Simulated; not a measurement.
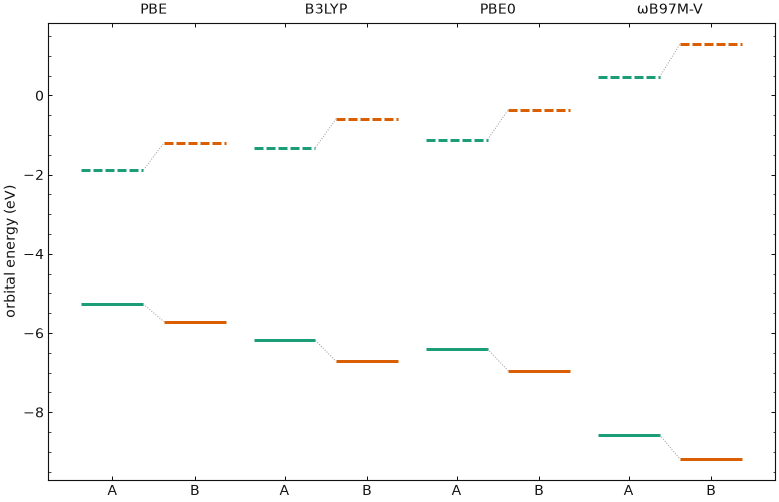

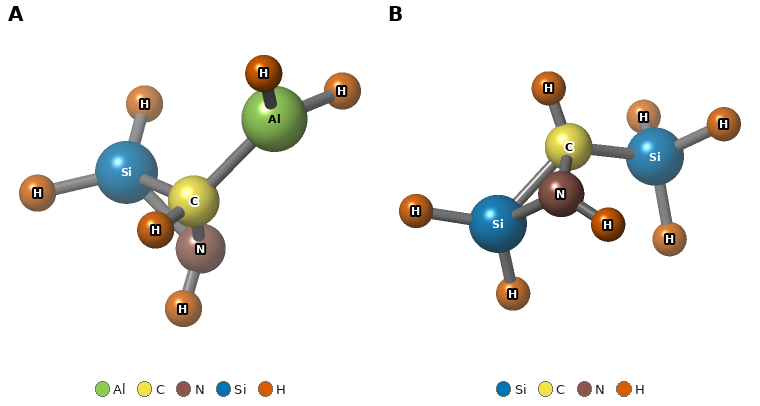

One change: A, CH₆AlNSi (SMILES [AlH2][C@@H]1N[SiH2]1), becomes B, CH₇NSi₂ (SMILES [SiH3][C@@H]1N[SiH2]1). AlH₂ on C is replaced by SiH₃. HOMO (solid) and LUMO (dashed) computed in def2-TZVPP at PBE0-D4/def2-TZVP geometries, both minima by their frequencies, gas phase. Empty levels above zero depend strongly on the basis.

> What does the change do to HOMO and LUMO?

PBE: the HOMO falls by 0.45 eV, the LUMO rises by 0.69 eV, and the separation goes from 3.38 to 4.53 eV. B3LYP: the HOMO falls by 0.53 eV, the LUMO rises by 0.73 eV, and the separation goes from 4.87 to 6.13 eV. PBE0: the HOMO falls by 0.55 eV, the LUMO rises by 0.75 eV, and the separation goes from 5.29 to 6.59 eV. ωB97M-V: the HOMO falls by 0.62 eV, the LUMO rises by 0.84 eV, and the separation goes from 9.04 to 10.50 eV.

> Do the functionals agree on the effect?

They agree on the direction for both levels; the HOMO shift lies between −0.62 and −0.45 eV and the LUMO shift between 0.69 and 0.84 eV, while the separations themselves differ by up to 6.0 eV between functionals.
